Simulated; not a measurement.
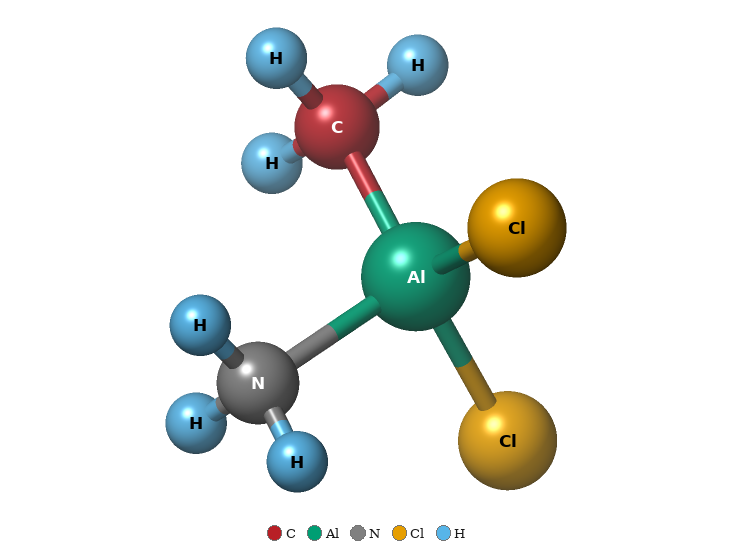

The picture shows the input geometry.

Input:

```yaml
crystal:
  periodic: [false, false, false]
  atoms:
    - {symbol: C, position_ang: [-1.573716, 0.259208, 0.571956]}
    - {symbol: Al, position_ang: [-0.005849, 0.568677, -0.535221]}
    - {symbol: N, position_ang: [1.386751, -0.787800, 0.025615]}
    - {symbol: Cl, position_ang: [-0.120786, 0.022907, -2.598021]}
    - {symbol: Cl, position_ang: [1.144830, 2.329939, -0.160915]}
    - {symbol: H, position_ang: [-2.368087, 0.966317, 0.315784]}
    - {symbol: H, position_ang: [-1.986153, -0.744951, 0.432617]}
    - {symbol: H, position_ang: [-1.360552, 0.394188, 1.636945]}
    - {symbol: H, position_ang: [2.215716, -0.639950, -0.543758]}
    - {symbol: H, position_ang: [1.657327, -0.682507, 0.998795]}
    - {symbol: H, position_ang: [1.075921, -1.743127, -0.123095]}
basis:
  gaussian: {orbitals: def2-SVP}
hamiltonian: {xc: {name: revPBE}}
md: {timestep: 1 fs, n_steps: 30, ensemble: nve, temperature: 500, initial_velocities: maxwell_boltzmann, seed: 28}
```

Command:

```sh
dft run in.yaml --threads 4 --pin off --events-out ev --progress --plain --max-ram 10444MiB
```

What the program printed (its end):

```
mean field -34253.38828122 eV, -1258.7888015544 hartree, gradient 9.2e-6 eV, S^2 0.000000; 1 other end points of the search recorded, 0 dependent functions left out
the calculation of the forces begins
reference -34253.38832749 eV, -1258.7888032547 hartree; 33, 33 occupied and 79, 79 virtual orbitals, 1261 factors
md step    30: t =    30.00 fs  T =   237.3 K  F+E_penalty+E_count = -34253.38828122 eV  E_kin = 0.276087 eV  conserved = -34253.11219389 eV  (26 SCF iters)
Total energy: -34253.38832749 eV, -1258.7888032547 hartree
Atom 0 at    -1.618380     0.371901     0.457431 Å, force    -0.370015    -0.254770     1.479437 eV/Å
Atom 1 at     0.043683     0.613376    -0.590386 Å, force     0.297965    -0.101347     0.100230 eV/Å
Atom 2 at     1.553564    -0.910026    -0.001507 Å, force     0.363609     1.721518     0.385510 eV/Å
Atom 3 at    -0.238111    -0.112115    -2.659383 Å, force     0.312328     0.356863     0.472237 eV/Å
Atom 4 at     1.164301     2.444766     0.000178 Å, force    -0.228028    -0.709895    -0.446565 eV/Å
Atom 5 at    -2.424637     1.008997    -0.059217 Å, force     0.641541    -0.645764     0.812164 eV/Å
Atom 6 at    -1.967436    -0.701176     0.512105 Å, force    -0.000291     0.436959    -0.588668 eV/Å
Atom 7 at    -1.545670     0.581100     1.612265 Å, force    -0.098203     0.369777    -1.747095 eV/Å
Atom 8 at     2.467426    -0.826286    -0.478698 Å, force    -0.248893     0.066210    -0.247159 eV/Å
Atom 9 at     1.807937    -0.795480     0.997982 Å, force    -0.300617    -0.187574    -0.141313 eV/Å
Atom 10 at     1.226308    -1.847776    -0.156395 Å, force    -0.369395    -1.051976    -0.078777 eV/Å
Dipole moment:     0.620750    -0.975974     0.581440 e Å
```

The calculation finished and met its thresholds.

Run time: the run behind this (11 atoms in its input) took 36 s (wall time) on 4 threads of Arm Neoverse V1. The host was shared with other jobs. The program was a development build.
